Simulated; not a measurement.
**CdHClO: one candidate structure**

Where does CdHClO go from the start given, CaGaSiH type (P3m1, No. 156)?

Computed with an electronic-structure code (DFT r2SCAN, scalar-relativistic, plane waves, PAW, unless a step's input says otherwise).

**1. Starting point**

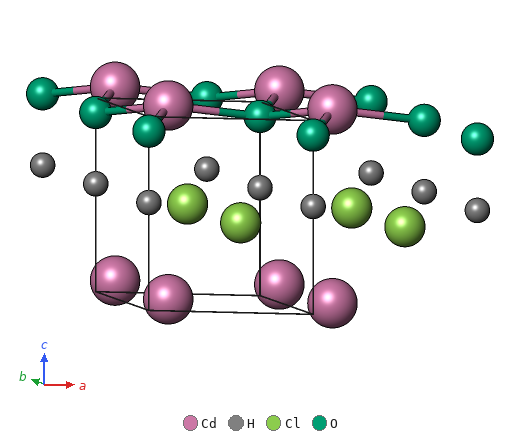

Start, viewed slightly off an axis; cadmium pink, hydrogen grey, chlorine green, oxygen teal. 2×2×1 cells are drawn. Atoms on the faces are drawn again on the opposite ones.

Coordinates:

```xyz
4
Lattice="3.9498 0.0000 0.0000 -1.9749 3.4206 0.0000 0.0000 0.0000 4.5983" Properties=species:S:1:pos:R:3 pbc="T T T"
Cd    0.0000    2.2804    0.0000
H     0.0000    0.0000    2.5603
Cl    1.9749    1.1402    1.9943
O     0.0000    0.0000    4.2534
```

**2. Probe: one point at the start**

input.yaml

```yaml
crystal:
  lattice:
    - [3.9498022522, 0.0, 0.0]
    - [-1.9749011261, 3.4206290903, 0.0]
    - [0.0, 0.0, 4.5983014975]
  atoms:
    - { symbol: Cd, position: [0.3333333333, 0.6666666667, 0.0] }
    - { symbol: H, position: [0.0, 0.0, 0.5568] }
    - { symbol: Cl, position: [0.6666666667, 0.3333333333, 0.4337] }
    - { symbol: O, position: [0.0, 0.0, 0.925] }
basis:
  ecutwfc: 500
kpoints:
  mp_grid: { grid: [6, 6, 4] }
hamiltonian:
  xc: r2scan
scf:
  occupations: { method: gaussian, width: 0.1 }
  lower_state_search: "off"
output:
  forces: true
  stress: true
  eigenvalues: true
```

The run is started by

```
$ dft run input.yaml --threads 1 --pin off --max-ram 2560MiB --backend cpu --events-out ev --progress --plain --runs-dir out
```

Log, shortened:

```text
Warning: RAYON_NUM_THREADS=1 ignored (pool sized by the plan → 1); use --threads N
[...]
Pseudopotentials: kind: paw
Pseudopotential: Cd, paw, valence charge 20, recommended cutoff 500 eV (meta_gga), Cd.paw
Pseudopotential: H, paw, valence charge 1, recommended cutoff 500 eV (meta_gga), H.paw
Pseudopotential: Cl, paw, valence charge 7, recommended cutoff 500 eV (meta_gga), Cl.paw
Pseudopotential: O, paw, valence charge 6, recommended cutoff 500 eV (meta_gga), O.paw
Functional definition: r2SCAN
[...]
Crystal: 4 atoms, lattice volume = 62.127 Å³
Basis set: ecut = 500 eV, 1535 PW (Γ), exchange–correlation on 120×120×144 points (64 copies of the dense FFT grid, shifted against one another)
[...]
E sigma→0 (E₀):  -9935.334133 eV
Fermi energy:    5.500889 eV
[...]
--- Forces (eV/Å), atoms counted from 1 ---
  atom   1  Cd     0.00000000    -0.00000000    -0.19471745
  atom   2  H     -0.00000000     0.00000000     3.62976633
  atom   3  Cl    -0.00000000     0.00000000    -0.31351033
  atom   4  O     -0.00000000     0.00000000    -3.12152449
[...]
--- Stress (GPa, compression-positive) ---
      -10.628558      -0.000000       0.000000
       -0.000000     -10.628558      -0.000000
        0.000000      -0.000000     -13.807547
  P = ⅓ Tr σ = -11.6882 GPa (-116.882 kbar)
--- Band table (eV; the first three rows and the last of 24) ---
  k-point 0: bands = ["-98.1348", "-58.4202", "-58.2564", "-58.2564", "-12.0478", "-9.3848", "-1.9293", "-1.9293", "-1.6218", "-1.5321", "-1.5321", "1.5215", "3.6018", "3.6018", "4.4077", "4.6504", "4.6504", "6.1736", "8.2375", "14.5072", "14.8943"]
[...]
```

Run time: 7.2 s. Hardware: 1 thread of Arm Neoverse V2, shared host; peak memory 0.47 GiB.

From the probe: pressure -11.7 GPa, largest force 3.63 eV/Å, gap on this mesh 1.35 eV. With stress or forces this large, a rough relaxation on a coarse mesh goes ahead of the careful one.

(Continued in part 2 of 3.)
